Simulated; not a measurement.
# Simulated STM of Pd(100)-p(2x2)-C, hollow site, part 2 of 3

What would an STM show on Pd(100)-p(2x2)-C, hollow site at several biases?

Plane-wave DFT, PBE, built-in PAW (the session's first sound run).

So far, work function, upper face (eV): step 2 (relaxation) 5.20.

### 3. Band densities for the images

This step: plane-wave DFT, PBE, built-in PAW; Tersoff-Hamann images.

In the Tersoff-Hamann model the current follows the density of the states between the Fermi level and the bias, at the tip's place. That density is a faint tail, so the mesh is dense, empty bands are added and converged tightly, and narrow windows give the spectrum.

input.yaml reads:

```yaml
crystal:
  lattice:
    - [5.5012907576, 0.0, 0.0]
    - [0.0, 5.5012907576, 0.0]
    - [0.0, 0.0, 23.847114124]
  atoms:
    - { symbol: Pd, position: [0.25, 0.25, 0.3564372593] }
    - { symbol: Pd, position: [0.25, 0.75, 0.3564372593] }
    - { symbol: Pd, position: [0.75, 0.25, 0.3564372593] }
    - { symbol: Pd, position: [0.75, 0.75, 0.3564372593] }
    - { symbol: Pd, position: [0.0, 0.0, 0.437998491] }
    - { symbol: Pd, position: [0.0, 0.5, 0.437998491] }
    - { symbol: Pd, position: [0.5, 0.0, 0.437998491] }
    - { symbol: Pd, position: [0.5, 0.5, 0.437998491] }
    - { symbol: Pd, position: [0.25, 0.25, 0.5232682728] }
    - { symbol: Pd, position: [0.25, 0.75, 0.5217991124] }
    - { symbol: Pd, position: [0.75, 0.25, 0.5217991124] }
    - { symbol: Pd, position: [0.75, 0.75, 0.5245686315] }
    - { symbol: Pd, position: [-0.0040407763, -0.0040407763, 0.6104615305] }
    - { symbol: Pd, position: [-0.0040407763, 0.5040407763, 0.6104615305] }
    - { symbol: Pd, position: [0.5040407763, -0.0040407763, 0.6104615305] }
    - { symbol: Pd, position: [0.5040407763, 0.5040407763, 0.6104615305] }
    - { symbol: C, position: [0.25, 0.25, 0.6084649793] }
kpoints:
  mp_grid: { grid: [12, 12, 1] }
hamiltonian:
  xc: pbe
scf:
  occupations: { method: fermi_dirac, width: 0.05 }
  convergence: { dr2_threshold: 1.0e-09 }
  n_extra_bands: 33
efield:
  axis: 3
  dipole_correction: true
  ramp_position: 0.97
  ramp_width: 0.06
output:
  band_densities:
    - { e_range: [-0.05, 0] }
    - { e_range: [-0.4, 0] }
    - { e_range: [-1.2, 0] }
    - { e_range: [0, 0.05] }
    - { e_range: [0, 0.4] }
    - { e_range: [0, 1.2] }
    - { e_range: [-2.0, -1.8] }
    - { e_range: [-1.8, -1.6] }
    - { e_range: [-1.6, -1.4] }
    - { e_range: [-1.4, -1.2] }
    - { e_range: [-1.2, -1.0] }
    - { e_range: [-1.0, -0.8] }
    - { e_range: [-0.8, -0.6] }
    - { e_range: [-0.6, -0.4] }
    - { e_range: [-0.4, -0.2] }
    - { e_range: [-0.2, 0.0] }
    - { e_range: [0.0, 0.2] }
    - { e_range: [0.2, 0.4] }
    - { e_range: [0.4, 0.6] }
    - { e_range: [0.6, 0.8] }
    - { e_range: [0.8, 1.0] }
    - { e_range: [1.0, 1.2] }
    - { e_range: [1.2, 1.4] }
    - { e_range: [1.4, 1.6] }
    - { e_range: [1.6, 1.8] }
    - { e_range: [1.8, 2.0] }
  band_residual_tolerance: 0.0001
  dos: { projected: true, e_range: [-5, 4] }
  write_potential: true
  write_density: true
  volumetric_format: npy
```

Run with:

```bash
> dft run input.yaml --threads 4 --pin off --max-ram 12288MiB --backend cpu --events-out ev --progress --plain --runs-dir out
```

Numbers of over 12 decimals in the logs are rounded to 6 here.

The program printed:

```text
[...]
Crystal: 17 atoms, lattice volume = 721.714 Å³
Basis set: ecut = 420 eV, 14051 PW (Γ)
Bands: 179, of which v1, the nominal top of the filled ones, is band 146 counted from 1 (145 counted from 0)
Symmetry: 8 space group operations
[...]
k-points: 28 of 144
[...]
SCF iter   1: F=—  HF=-111811.086296 eV  |F-HF|=—  |Δ(HF+E_count)|=         —  Δρ=8.49e-3  dr2=3.68e0  ethr=1.77e-3  p=0.060 e·Å  D=1.50e-2 V/Å  ΔV_dip=-0.36 eV  dr2_dipole=8.78e-1  V_vac-E_F(+/−)=4.63/4.98 eV  ⟨swp⟩=7.7  Hψ=21233  notcnv=0  defer=296
[...]
SCF iter  15: F=-111810.951623 eV  HF=-111810.951623 eV  |F-HF|=2.26e-9  |Δ(HF+E_count)|=   2.87e-8  Δρ=2.43e-7  dr2=8.77e-10  ethr=1.00e-12  p=-0.016 e·Å  D=-3.99e-3 V/Å  ΔV_dip=0.10 eV  dr2_dipole=6.64e-11  V_vac-E_F(+/−)=5.21/5.11 eV  ⟨swp⟩=21.5  Hψ=25495  notcnv=0
SCF 1 converged in 15 iterations: F = -111810.951623 eV  dr2 = 8.77e-10
[...]
WARN: The output density's exchange-correlation potential varies sharply where the density is thin. Do not read a vacuum level from v_tot or v_xc, or from such a field of the output density. On a cell that repeats whose density bears no net charge and no dipole along the vacuum's axis use v_es (v_loc + v_h of the components); under efield.dipole_correction with no amplitude use v_es + v_field, which holds any externa [...]
SCF converged after 15 iterations
Free energy (F): -111810.951623 eV
[...]
Internal energy: -111810.714569 eV  (E = F + TS)
E sigma→0 (E₀):  -111810.833096 eV
Entropy (-TS):   -0.237054 eV (-13.944 meV/atom)
Fermi energy:    3.169159 eV
Dipole field:    D = -0.003983 V/Å  (p = -0.015887 e·Å, saw-weighted, corrected)
Work function:   Φ+ = 5.2075 eV   Φ− = 5.1124 eV
[...]
--- Band table (eV; the first three rows and the last of 28) ---
  k-point 0: bands = [... 142 lower, 3.2027, 3.2027, 3.3588, 3.5021, 3.5654, 3.5658, 3.8333, 4.4047, ... 29 higher]
  k-point 1: bands = [... 142 lower, 3.2169, 3.2452, 3.2782, 3.4979, 3.5060, 3.5595, 3.7673, 4.1346, ... 29 higher]
  k-point 2: bands = [... 142 lower, 3.1013, 3.1048, 3.2387, 3.3109, 3.3610, 3.6029, 3.6847, 3.8594, ... 29 higher]
  k-point 27: bands = [... 142 lower, 2.5268, 2.5268, 3.0311, 3.0311, 3.1190, 3.1362, 3.4267, 3.4893, ... 29 higher]
--- Band densities, each state counted as filled ---
  window                                       electrons  max residual (eV)  cut levels
  e_range: [-0.05, 0]                           1.708333             3.1e-6           0
  e_range: [-0.4, 0]                           13.819444             3.1e-6           0
  e_range: [-1.2, 0]                           43.986111             3.1e-6           0
  e_range: [0, 0.05]                            1.444444             5.7e-6           0
  e_range: [0, 0.4]                             5.680556             1.3e-5           0
  e_range: [0, 1.2]                            10.541667             3.4e-5           0
  e_range: [-2, -1.8]                           5.513889             1.3e-6           0
  e_range: [-1.8, -1.6]                         6.847222             1.3e-6           0
  e_range: [-1.6, -1.4]                         7.486111             1.7e-6           0
  e_range: [-1.4, -1.2]                         5.944444             1.9e-6           0
  e_range: [-1.2, -1]                           7.305556             1.4e-6           0
  e_range: [-1, -0.8]                           7.680556             1.8e-6           0
  e_range: [-0.8, -0.6]                         7.805556             1.7e-6           0
  e_range: [-0.6, -0.4]                         7.375000             1.6e-6           0
  e_range: [-0.4, -0.2]                         7.041667             1.8e-6           0
  e_range: [-0.2, 0]                            6.777778             3.1e-6           0
  e_range: [0, 0.2]                             4.069444             8.2e-6           0
  e_range: [0.2, 0.4]                           1.611111             1.3e-5           0
  e_range: [0.4, 0.6]                           1.125000             3.4e-5           0
  e_range: [0.6, 0.8]                           1.375000             2.8e-5           0
  e_range: [0.8, 1]                             1.333333             3.1e-5           0
  e_range: [1, 1.2]                             1.027778             2.8e-5           0
  e_range: [1.2, 1.4]                           1.083333             2.3e-5           0
  e_range: [1.4, 1.6]                           1.069444             1.2e-5           0
  e_range: [1.6, 1.8]                           1.319444             1.0e-5           0
  e_range: [1.8, 2]                             0.958333             2.1e-5           0
```

Wall time 2.9 min (4 threads of Arm Neoverse V2, shared host); peak memory 4.9 GiB.

Numbers from this step:

```yaml
energy_at_zero_smearing: -111810.8331 eV
work_function_upper_face: 5.207 eV
work_function_lower_face: 5.112 eV
dipole_along_the_normal: -0.01589 e·Å
decay_constant_at_minus_0p05_v: 1.191 Å⁻¹
decay_constant_at_minus_0p4_v: 1.218 Å⁻¹
decay_constant_at_minus_1p2_v: 1.285 Å⁻¹
decay_constant_at_plus_0p05_v: 1.233 Å⁻¹
decay_constant_at_plus_0p4_v: 1.163 Å⁻¹
decay_constant_at_plus_1p2_v: 1.123 Å⁻¹
step_between_the_vacuum_levels: 0.09500 eV
```

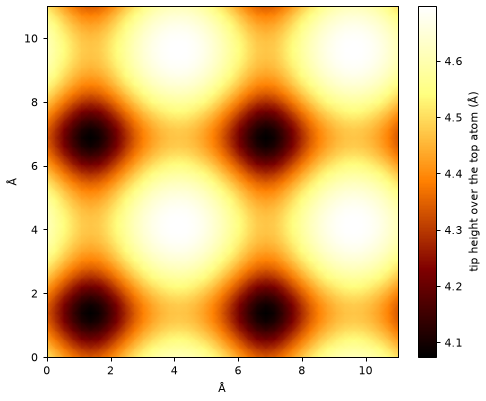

Tip height over the top atom over a1 and a2. Constant current at the density 2.140e-07 e/Å^3, sample bias +0.05 V. The cell is repeated, with its origin at the lower left corner.

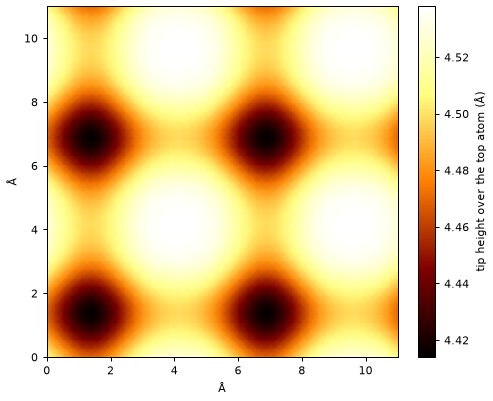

Tip height over the top atom over a1 and a2. Constant current at the density 3.608e-06 e/Å^3, sample bias +0.4 V. The cell is repeated, with its origin at the lower left corner.

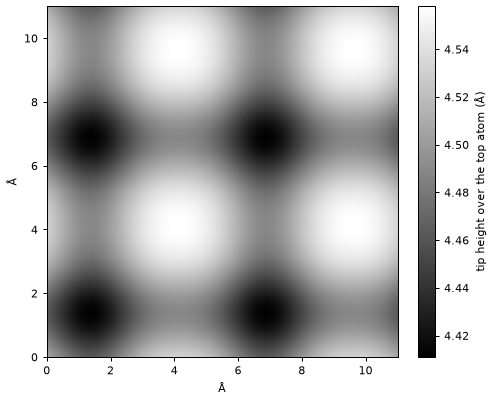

Tip height over the top atom over a1 and a2. Constant current at the density 1.524e-05 e/Å^3, sample bias +1.2 V. The cell is repeated, with its origin at the lower left corner.

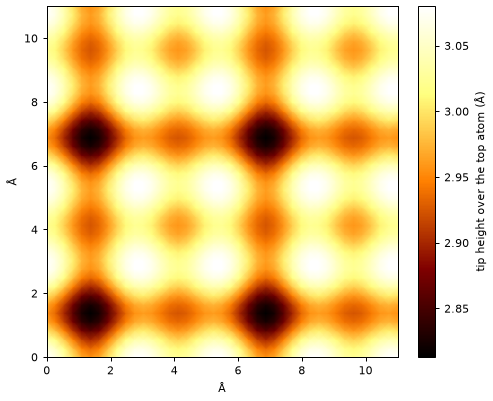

Tip height over the top atom over a1 and a2. Constant current at the density 3.560e-04 e/Å^3, sample bias -1.2 V. The cell is repeated, with its origin at the lower left corner.

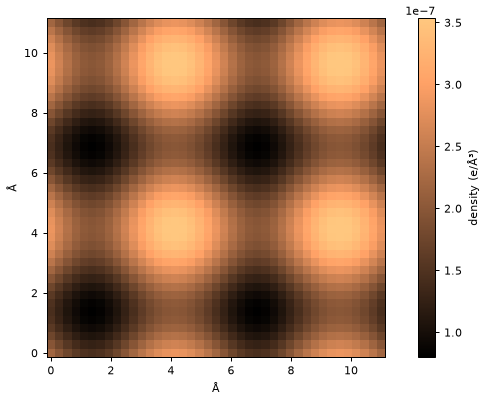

Density over a1 and a2. Constant height 4.5 Å over the top atom, sample bias +0.05 V. The cell is repeated, with its origin at the lower left corner.

Local density of states 4 A over the top atom against energy, zero at the Fermi level; values in e/(Å³ eV):

```
energy (eV)  mean over the cell  over C (atom 17)  over Pd (atom 13)
      -1.90              9.2e-6            8.3e-6             8.9e-6
      -1.70              5.1e-6            5.6e-6             5.2e-6
      -1.50              7.3e-6            5.8e-6             7.8e-6
      -1.30              1.6e-5            1.3e-5             1.7e-5
      -1.10              2.2e-5            1.5e-5             2.4e-5
      -0.90              3.1e-5            3.0e-5             3.3e-5
      -0.70              1.6e-5            9.7e-6             1.8e-5
      -0.50              2.5e-5            1.4e-5             2.7e-5
      -0.30              1.9e-5            1.4e-5             2.1e-5
      -0.10              2.6e-5            2.5e-5             2.7e-5
      -0.03              3.0e-5            2.6e-5             3.1e-5
       0.03              1.5e-5            5.1e-6             1.5e-5
       0.10              2.3e-5            1.4e-5             2.4e-5
       0.30              3.5e-5            3.3e-5             3.6e-5
       0.50              3.4e-5            2.9e-5             3.5e-5
       0.70              4.2e-5            2.4e-5             4.4e-5
       0.90              5.1e-5            3.6e-5             5.2e-5
       1.10              5.1e-5            5.3e-5             5.3e-5
       1.30              3.6e-5            3.5e-5             3.8e-5
       1.50              5.2e-5            3.5e-5             5.5e-5
       1.70              7.0e-5            5.7e-5             7.3e-5
       1.90              4.9e-5            4.0e-5             5.2e-5
```

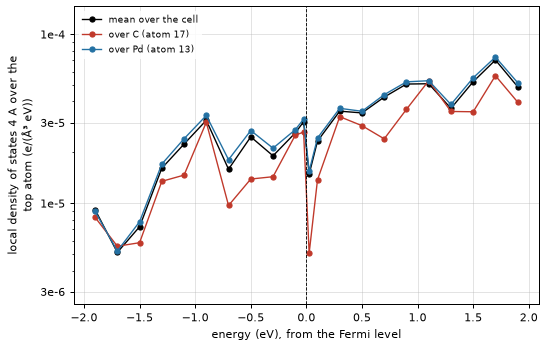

Local density of states 4 A over the top atom against energy.

States from 0 to 1.2 eV. Planar mean of the window's density against height over the top atom:

```
height over the top atom (Å)  planar mean of the window's density (e/Å³)
                        1.50                                     0.00866
                        1.75                                     0.00554
                        2.00                                     0.00342
                        2.25                                     0.00207
                        2.50                                     0.00124
                        2.75                                      7.3e-4
                        3.00                                      4.3e-4
                        3.25                                      2.5e-4
                        3.50                                      1.4e-4
                        3.75                                      8.3e-5
                        4.00                                      4.7e-5
                        4.25                                      2.7e-5
                        4.50                                      1.5e-5
                        4.75                                      8.6e-6
                        5.00                                      4.9e-6
                        5.25                                      2.7e-6
                        5.50                                      1.5e-6
                        5.75                                      8.7e-7
                        6.00                                      4.9e-7
                        6.25                                      2.8e-7
                        6.50                                      1.6e-7
                        6.75                                      8.8e-8
                        7.00                                      4.9e-8
                        7.25                                      2.8e-8
```

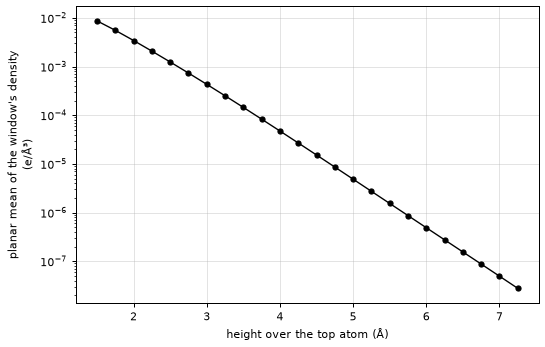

Planar mean of the window's density, plotted against height over the top atom.

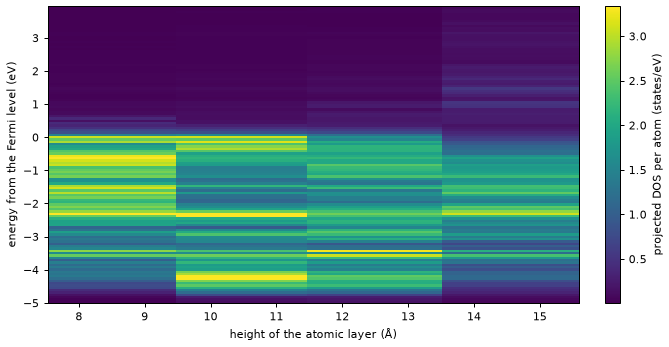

Projected DOS per atom over height of the atomic layer and energy from the Fermi level. Layers: Pd4 Pd4 Pd4 Pd4C from below.

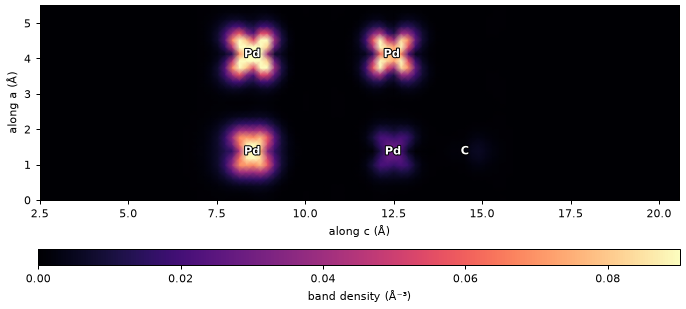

Band density in the ca plane at fractional y = 0.250, with atoms of Pd and C within 0.2 Å of it. The far vacuum is left out of the map.

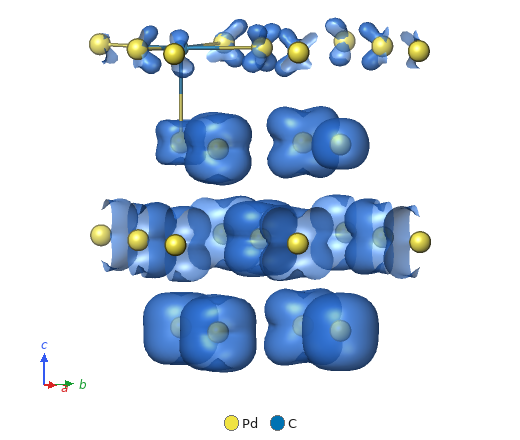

Surface of band density = 0.015 Å⁻³, which holds about 70 % of the integral of its size. Bonds to atoms that aren't drawn are left out.

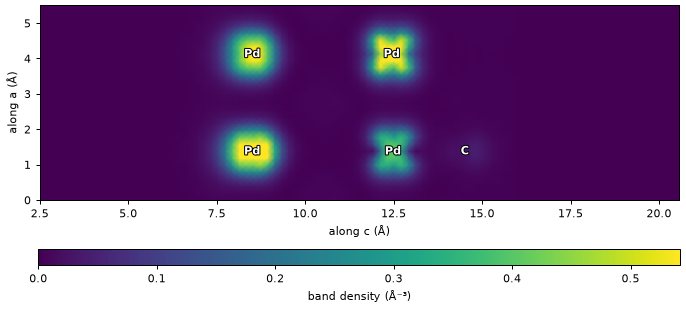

Band density in the ca plane at fractional y = 0.250, with atoms of Pd and C within 0.2 Å of it. The far vacuum is left out of the map.

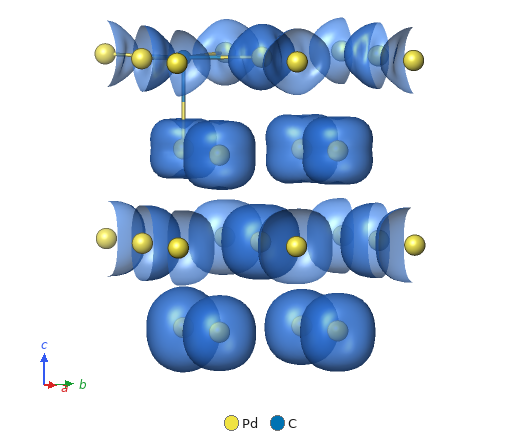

Surface of band density = 0.099 Å⁻³, which holds about 70 % of the integral of its size. Bonds to atoms that aren't drawn are left out.

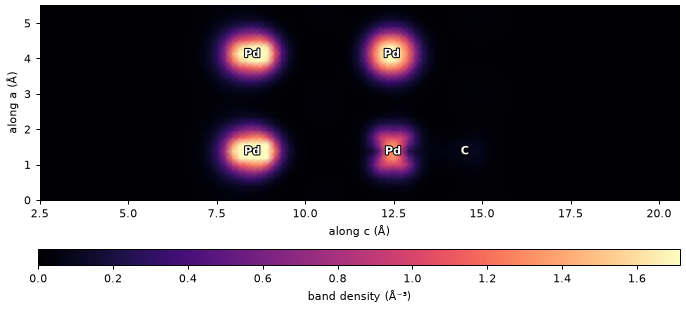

Band density in the ca plane at fractional y = 0.250, with atoms of Pd and C within 0.2 Å of it. The far vacuum is left out of the map.

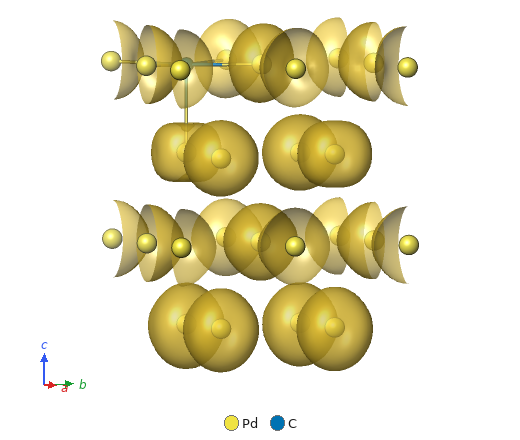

Surface of band density = 0.27 Å⁻³, which holds about 70 % of the integral of its size. Bonds to atoms that aren't drawn are left out.

By hand: a state at energy E under a flat barrier decays with κ = 0.512 √(barrier in eV) Å⁻¹. For the window at +0.05 V the mean barrier is 5.21 − (+0.03) = 5.18 eV, so κ = 1.17 Å⁻¹ for states at the zone centre; the fit gives 1.23 Å⁻¹. It is larger, as for states with momentum along the surface, which decay faster.

Over the biases and setpoints the corrugation runs from 0.060 to 0.88 Å.

### 4. Another functional: hamiltonian.xc = "lda"

This step: plane-wave DFT, LDA, built-in PAW; Tersoff-Hamann images, but for the change named below.

The geometry is kept and the functional is LDA; other changes against the main runs: but for the change named below files.

input.yaml, the sections that differ from step 3:

```yaml
hamiltonian:
  xc: lda
output:
  band_densities: [{ e_range: [-0.4, 0] }, { e_range: [0, 0.4] }]
  write_potential: true
  write_density: true
  volumetric_format: npy
# crystal, kpoints, scf, efield: as in step 3
```

The program printed:

```text
[...]
Crystal: 17 atoms, lattice volume = 721.714 Å³
Basis set: ecut = 420 eV, 14051 PW (Γ)
Bands: 179, of which v1, the nominal top of the filled ones, is band 146 counted from 1 (145 counted from 0)
Symmetry: 8 space group operations
[...]
k-points: 28 of 144
[...]
SCF iter   1: F=—  HF=-109748.541875 eV  |F-HF|=—  |Δ(HF+E_count)|=         —  Δρ=1.35e-2  dr2=6.05e0  ethr=1.77e-3  p=0.060 e·Å  D=1.50e-2 V/Å  ΔV_dip=-0.36 eV  dr2_dipole=1.31e0  V_vac-E_F(+/−)=4.83/5.18 eV  ⟨swp⟩=7.9  Hψ=22083  notcnv=0  defer=280
[...]
SCF iter  16: F=-109748.205730 eV  HF=-109748.205730 eV  |F-HF|=8.29e-10  |Δ(HF+E_count)|=   1.54e-9  Δρ=1.40e-7  dr2=2.77e-10  ethr=1.00e-12  p=-0.016 e·Å  D=-4.10e-3 V/Å  ΔV_dip=0.10 eV  dr2_dipole=4.62e-12  V_vac-E_F(+/−)=5.63/5.53 eV  ⟨swp⟩=17.9  Hψ=20685  notcnv=0
SCF 1 converged in 16 iterations: F = -109748.205730 eV  dr2 = 2.77e-10
[...]
SCF converged after 16 iterations
Free energy (F): -109748.205730 eV
[...]
Internal energy: -109747.964086 eV  (E = F + TS)
E sigma→0 (E₀):  -109748.084908 eV
Entropy (-TS):   -0.241644 eV (-14.214 meV/atom)
Fermi energy:    2.771692 eV
Dipole field:    D = -0.004103 V/Å  (p = -0.016364 e·Å, saw-weighted, corrected)
Work function:   Φ+ = 5.6276 eV   Φ− = 5.5298 eV
[...]
--- Band table (eV; the first three rows and the last of 28) ---
  k-point 0: bands = [... 142 lower, 2.8102, 2.8102, 2.9763, 3.0873, 3.1663, 3.1712, 3.4316, 3.9766, ... 29 higher]
  k-point 1: bands = [... 142 lower, 2.8256, 2.8449, 2.8932, 3.1006, 3.1056, 3.1429, 3.3643, 3.7047, ... 29 higher]
  k-point 2: bands = [... 142 lower, 2.6983, 2.7154, 2.8479, 2.9100, 2.9600, 3.1980, 3.2663, 3.4390, ... 29 higher]
  k-point 27: bands = [... 142 lower, 2.1339, 2.1339, 2.6374, 2.6374, 2.7224, 2.7408, 3.0156, 3.0703, ... 29 higher]
--- Band densities, each state counted as filled ---
  window                                       electrons  max residual (eV)  cut levels
  e_range: [-0.4, 0]                           13.875000             4.0e-6           0
  e_range: [0, 0.4]                             5.791667             1.1e-5           0
```

Elapsed: 2.7 min, on 4 threads; peak memory 4.9 GiB.

This step gave:

```
energy at zero smearing        : -109748.0849 eV
work function, upper face      : 5.628 eV
work function, lower face      : 5.530 eV
dipole along the normal        : -0.01636 e·Å
decay constant at -0.4 V       : 1.276 Å⁻¹
decay constant at +0.4 V       : 1.227 Å⁻¹
step between the vacuum levels : 0.09785 eV
```

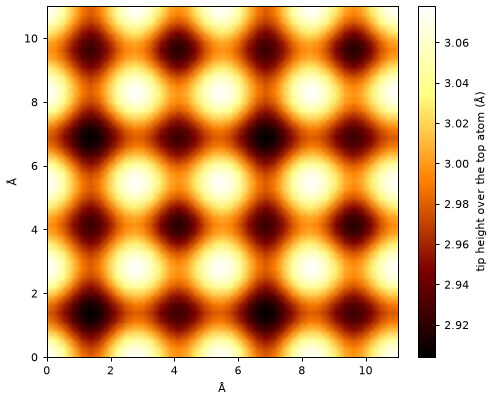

Tip height over the top atom over a1 and a2. Constant current at the density 9.222e-05 e/Å^3, sample bias -0.4 V. The cell is repeated, with its origin at the lower left corner.

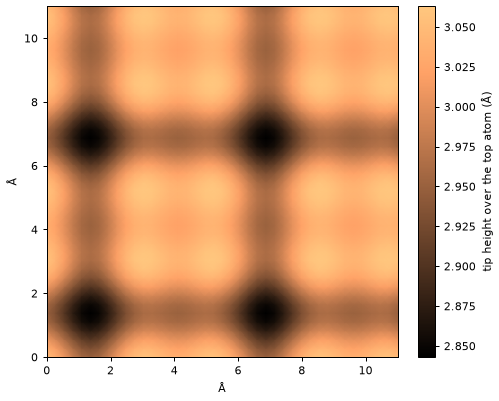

Tip height over the top atom over a1 and a2. Constant current at the density 1.008e-04 e/Å^3, sample bias +0.4 V. The cell is repeated, with its origin at the lower left corner.

The work function comes to 5.63 eV, +0.42 eV from the first level.

[end of part 2 of 3]

[Logs are printed without paths, hosts, clocks, repeated set-up lines and the standing remarks that a program may print on its own settings, such as how far it seeks lower states.]

[Hosts, paths, dates, database ids (printed as entryN), source tags and the programs' standing remarks are cut or masked in the printed files.]
